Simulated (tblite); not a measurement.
C5H16BNSi2: geometry relaxation (part 1 of 2)

- system: C5H16BNSi2
- method: GFN2-xTB geometry optimisation, gas phase (tblite 0.8.0)

It belongs to a series of runs on one base structure; here: H on C replaced by N(SiH3)2.

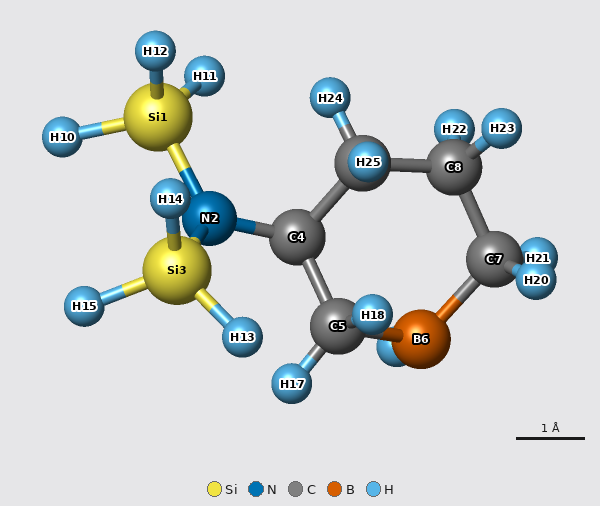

Fig. 1: The structure as given in the input (ball-and-stick view, seen at a tilt; atoms are numbered from 1 in the order of the input). Bond lengths as drawn: B–C 1.61 Å, B–H 1.20 Å, C–C 1.49 to 1.52 Å, C–H 1.09 to 1.14 Å, C–N 1.41 Å, H–Si 1.46 to 1.49 Å and N–Si 1.73 to 1.74 Å.

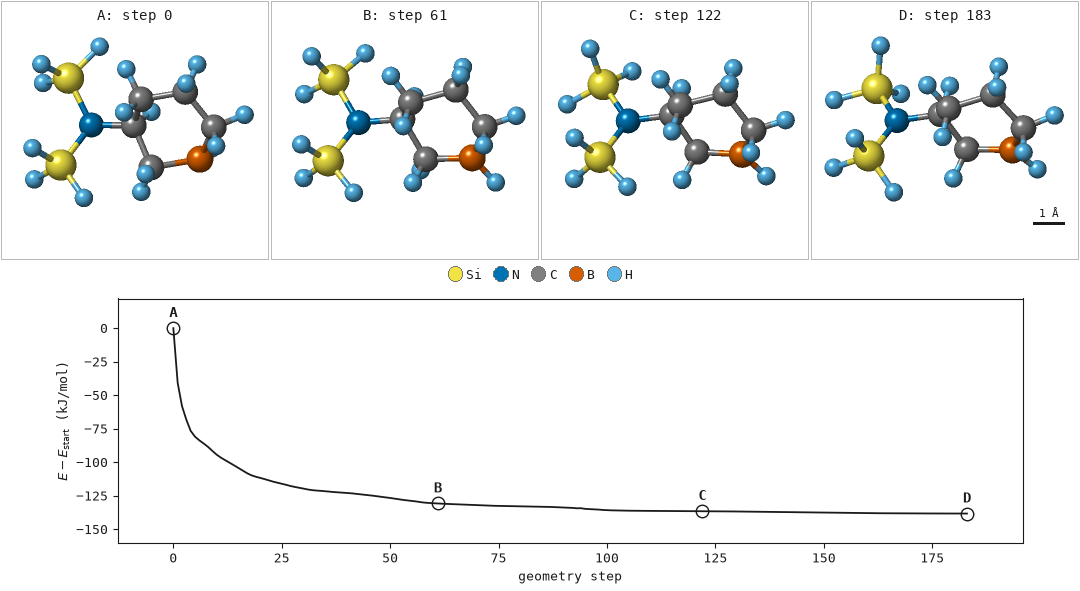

Fig. 2: Frames of the relaxation (ball-and-stick view, seen at a tilt) above the curves, on which the letters mark them (steps are counted from 0).

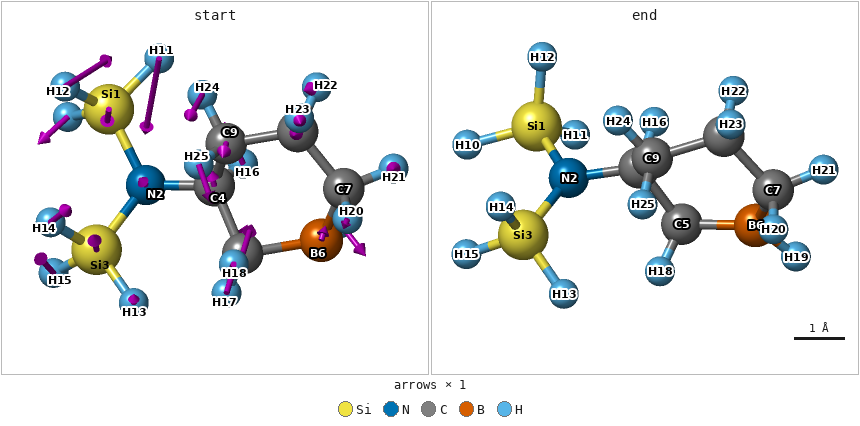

Fig. 3: Before (left) and after (right) the relaxation, at one scale (ball-and-stick view, seen at a tilt). The pink arrows give the displacements, at true length. Over 183 geometry steps the energy falls by 138.2 kJ/mol. The largest force component goes from 2.6 to 0.007 eV/Å. H11 moves most after the best rigid fit: 2.28 Å. Largest moves by element: H 2.28 Å, C 0.93 Å, Si 0.76 Å, B 0.33 Å, N 0.29 Å. Among the contacts that change: N2–C4 1.415 → 1.460 Å, C8–H23 1.137 → 1.093 Å, C7–C8 1.489 → 1.533 Å, B6–C7 1.608 → 1.572 Å. Among the angles that change: C4–C5–B6 102.2° → 115.1°, H17–C5–H18 113.7° → 104.9°, C7–B6–H19 111.8° → 120.4°. (Atoms are counted from 1 in the order of the input.)

The input that produced these results follows, with the program's output.

Input file:
```
{"job": {"kind": "relax", "xc": "GFN2-xTB", "basis": "xTB"}, "charge": 0, "multiplicity": 1}
Si    -2.380100     1.468500     0.259800
N     -1.528800     0.115800    -0.404500
Si    -2.283900    -1.448100    -0.354600
C     -0.116100     0.175000    -0.459200
C      0.555100    -1.057000    -1.027100
B      2.042700    -0.526200    -1.323700
C      2.771900    -0.101300     0.045000
C      1.902300     0.649900     0.991800
C      0.440300     0.354600     0.940400
H     -3.518300     1.784900    -0.646700
H     -1.506700     2.636100     0.339500
H     -2.935800     1.203400     1.582600
H     -1.352800    -2.560800    -0.528300
H     -2.896300    -1.616700     0.989700
H     -3.412800    -1.471300    -1.297500
H      0.194100     1.044100    -1.042500
H      0.074700    -1.477500    -1.906600
H      0.692400    -1.787100    -0.200400
H      2.081000     0.351400    -2.139300
H      3.126000    -1.065900     0.498800
H      3.640700     0.551300    -0.219100
H      2.097600     1.740000     0.911300
H      2.238600     0.360100     2.038500
H     -0.104700     1.219700     1.379100
H      0.167900    -0.519000     1.581900
```

The first line tells a small driver script what to run in tblite; the rest is the geometry in Å.

Launched with:
```bash
OMP_NUM_THREADS=1 python <driver script> task.json out
```

The program's output:
```
step      E/eV     max force
  0    -720.64719    3.053
  1    -721.06984    2.119
  2    -721.25000    1.176
  3    -721.35491    0.837
  4    -721.44105    0.769
  5    -721.48588    0.501
  6    -721.51442    0.469
  7    -721.53876    0.333
  8    -721.56459    0.535
  9    -721.59585    0.530
 10    -721.62515    0.386
 11    -721.64866    0.249
 12    -721.66800    0.257
 13    -721.68721    0.347
 14    -721.70740    0.299
 15    -721.72767    0.326
 16    -721.74799    0.320
 17    -721.76803    0.246
 18    -721.78429    0.211
 19    -721.79519    0.171
 20    -721.80393    0.202
 21    -721.81338    0.210
 22    -721.82372    0.271
 23    -721.83334    0.250
 24    -721.84142    0.173
 25    -721.84920    0.171
 26    -721.85795    0.206
 27    -721.86692    0.190
 28    -721.87428    0.192
 29    -721.88047    0.195
 30    -721.88709    0.232
 31    -721.89396    0.229
 32    -721.89895    0.154
 33    -721.90226    0.122
 34    -721.90446    0.095
 35    -721.90772    0.123
 36    -721.91044    0.171
 37    -721.91374    0.164
 38    -721.91605    0.091
 39    -721.91817    0.093
 40    -721.92040    0.130
 41    -721.92339    0.176
 42    -721.92698    0.164
 43    -721.93089    0.121
 44    -721.93481    0.146
 45    -721.93859    0.181
 46    -721.94202    0.226
 47    -721.94611    0.168
 48    -721.95084    0.151
 49    -721.95516    0.174
 50    -721.95966    0.164
 51    -721.96471    0.281
 52    -721.96910    0.145
 53    -721.97462    0.134
 54    -721.97832    0.128
 55    -721.98214    0.183
 56    -721.98642    0.196
 57    -721.99183    0.165
 58    -721.99580    0.128
 59    -721.99850    0.095
 60    -722.00043    0.124
 61    -722.00227    0.147
 62    -722.00390    0.099
 63    -722.00540    0.091
 64    -722.00676    0.083
 65    -722.00812    0.105
 66    -722.00927    0.102
 67    -722.01071    0.086
 68    -722.01229    0.099
 69    -722.01400    0.101
 70    -722.01552    0.105
 71    -722.01688    0.076
 72    -722.01820    0.073
 73    -722.01938    0.083
 74    -722.02010    0.083
 75    -722.02074    0.047
 76    -722.02112    0.042
 77    -722.02149    0.041
 78    -722.02210    0.041
 79    -722.02277    0.043
 80    -722.02336    0.045
 81    -722.02386    0.049
 82    -722.02440    0.049
 83    -722.02506    0.058
 84    -722.02583    0.070
 85    -722.02670    0.067
 86    -722.02772    0.070
 87    -722.02898    0.082
 88    -722.03039    0.087
 89    -722.03168    0.080
 90    -722.03278    0.091
 91    -722.03410    0.100
 92    -722.03630    0.113
 93    -722.03934    0.184
 94    -722.03873    0.180
 95    -722.04395    0.090
 96    -722.04548    0.099
 97    -722.04780    0.105
 98    -722.04920    0.097
 99    -722.05217    0.107
100    -722.05386    0.080
101    -722.05515    0.069
102    -722.05599    0.073
103    -722.05674    0.070
104    -722.05737    0.059
105    -722.05791    0.058
106    -722.05844    0.044
107    -722.05874    0.032
108    -722.05900    0.028
109    -722.05922    0.027
110    -722.05941    0.020
111    -722.05959    0.025
112    -722.05971    0.021
113    -722.05979    0.016
114    -722.05985    0.016
115    -722.05993    0.017
116    -722.06003    0.020
117    -722.06017    0.026
118    -722.06032    0.032
119    -722.06047    0.032
120    -722.06062    0.027
121    -722.06079    0.026
122    -722.06100    0.030
123    -722.06126    0.033
124    -722.06158    0.037
125    -722.06194    0.043
126    -722.06235    0.049
127    -722.06279    0.048
128    -722.06327    0.045
129    -722.06374    0.052
130    -722.06417    0.064
131    -722.06466    0.069
132    -722.06536    0.066
133    -722.06612    0.054
134    -722.06669    0.055
135    -722.06711    0.031
136    -722.06739    0.035
137    -722.06766    0.039
138    -722.06794    0.038
139    -722.06824    0.038
140    -722.06852    0.030
141    -722.06878    0.028
142    -722.06906    0.032
143    -722.06936    0.039
144    -722.06968    0.039
145    -722.07006    0.036
146    -722.07048    0.040
147    -722.07091    0.048
148    -722.07134    0.049
149    -722.07181    0.052
150    -722.07226    0.071
151    -722.07296    0.052
152    -722.07368    0.043
153    -722.07396    0.051
154    -722.07430    0.050
155    -722.07470    0.042
156    -722.07523    0.053
157    -722.07574    0.049
158    -722.07617    0.038
159    -722.07653    0.049
160    -722.07690    0.037
161    -722.07717    0.033
162    -722.07739    0.031
163    -722.07762    0.025
164    -722.07785    0.032
165    -722.07803    0.034
166    -722.07818    0.030
167    -722.07832    0.024
168    -722.07845    0.019
169    -722.07856    0.018
170    -722.07867    0.021
171    -722.07878    0.019
172    -722.07895    0.025
173    -722.07912    0.030
174    -722.07930    0.027
175    -722.07944    0.024
176    -722.07957    0.023
177    -722.07967    0.021
178    -722.07974    0.023
179    -722.07983    0.021
180    -722.07993    0.019
181    -722.07998    0.013
182    -722.08003    0.013
183    -722.08005    0.010
```

Trajectory as extended XYZ (Å, eV, eV/Å), 9 of the 184 frames kept, from step=0 to step=183:
```
25
Properties=species:S:1:pos:R:3:forces:R:3 step=0 energy=-720.64719
Si   -2.3801    1.4685    0.2598   -0.7480   0.3740  -0.5190
N    -1.5288    0.1158   -0.4045   -1.0100  -0.5410  -0.1830
Si   -2.2839   -1.4481   -0.3546   -0.7150  -0.1230   0.4810
C    -0.1161    0.1750   -0.4592    0.7800   0.0260   0.3240
C     0.5551   -1.0570   -1.0271    2.1290  -1.0020  -0.0650
B     2.0427   -0.5262   -1.3237   -1.5070   2.5780   0.6340
C     2.7719   -0.1013    0.0450    1.7700  -1.5150  -1.8560
C     1.9023    0.6499    0.9918    0.7150   0.5400   2.3870
C     0.4403    0.3546    0.9404   -1.1270   0.3560   1.0070
H    -3.5183    1.7849   -0.6467    0.3370  -0.1500   0.1880
H    -1.5067    2.6361    0.3395    0.0610   0.0280  -0.1100
H    -2.9358    1.2034    1.5826    0.0370  -0.0640   0.1620
H    -1.3528   -2.5608   -0.5283   -0.3280   0.0320  -0.0340
H    -2.8963   -1.6167    0.9897    0.1190  -0.0370  -0.1590
H    -3.4128   -1.4713   -1.2975    0.2280   0.0400  -0.0600
H     0.1941    1.0441   -1.0425   -0.1130   0.3060  -0.1840
H     0.0747   -1.4775   -1.9066   -0.2620   0.0160   0.2150
H     0.6924   -1.7871   -0.2004   -0.7340   0.0140  -0.7020
H     2.0810    0.3514   -2.1393    0.5100  -0.9890  -0.4090
H     3.1260   -1.0659    0.4988    0.0490   0.9380  -0.0410
H     3.6407    0.5513   -0.2191   -0.2570  -0.7770   0.5440
H     2.0976    1.7400    0.9113   -0.2440  -0.5500  -0.1910
H     2.2386    0.3601    2.0385   -0.2050   0.5800  -0.8230
H    -0.1047    1.2197    1.3791    0.3370  -0.4650   0.0020
H     0.1679   -0.5190    1.5819    0.1810   0.3840  -0.6090
25
Properties=species:S:1:pos:R:3:forces:R:3 step=23 energy=-721.83334
Si   -2.4820    1.4311    0.1622   -0.0450  -0.0190  -0.0760
N    -1.5586    0.0031   -0.2134    0.0010   0.0530   0.0510
Si   -2.4346   -1.4983   -0.2390    0.0380   0.0980   0.0320
C    -0.1144    0.1838   -0.2776   -0.0310   0.0690  -0.0020
C     0.6183   -0.8733   -1.1209   -0.0930  -0.0350   0.0800
B     2.0663   -0.2910   -1.3311   -0.0900  -0.1090   0.0890
C     2.8277   -0.0681    0.0274    0.0750  -0.1190   0.0540
C     1.9907    0.7244    1.0466   -0.1060   0.0480   0.0650
C     0.5234    0.2880    1.1159   -0.0620  -0.0650  -0.0730
H    -3.5793    1.5614   -0.7994    0.0070  -0.0470   0.0490
H    -1.5685    2.5660    0.0096   -0.0540   0.0120   0.0550
H    -3.0070    1.3541    1.5315    0.0190   0.0480  -0.0390
H    -1.5946   -2.6561   -0.5319    0.0550   0.0870   0.0130
H    -3.1149   -1.7084    1.0463    0.0780  -0.0250   0.0550
H    -3.4816   -1.3491   -1.2531    0.0200  -0.0330  -0.0750
H     0.0463    1.1531   -0.7669    0.0210   0.0590  -0.0530
H     0.0369   -1.0893   -2.0175    0.0240   0.1300  -0.0520
H     0.6396   -1.7917   -0.5335    0.0050  -0.0860   0.0010
H     2.5117   -0.0112   -2.3745    0.0060  -0.0150  -0.0410
H     3.0031   -1.0502    0.4685    0.0480  -0.1760   0.0110
H     3.8108    0.3952   -0.0630   -0.0060   0.1030   0.0050
H     2.0338    1.7777    0.7659   -0.0550   0.0740   0.0260
H     2.4341    0.6204    2.0428   -0.0170   0.0990  -0.0790
H    -0.0503    1.0299    1.6910    0.1530  -0.1920  -0.0490
H     0.4320   -0.6777    1.6234    0.0090   0.0420  -0.0470
```

The GFN2-xTB geometry optimisation behind this (25 atoms in its input) took 2 s (wall time) on one thread of Arm Neoverse V1, with a peak memory of 0.18 GiB. The host was shared, so the time is rough.
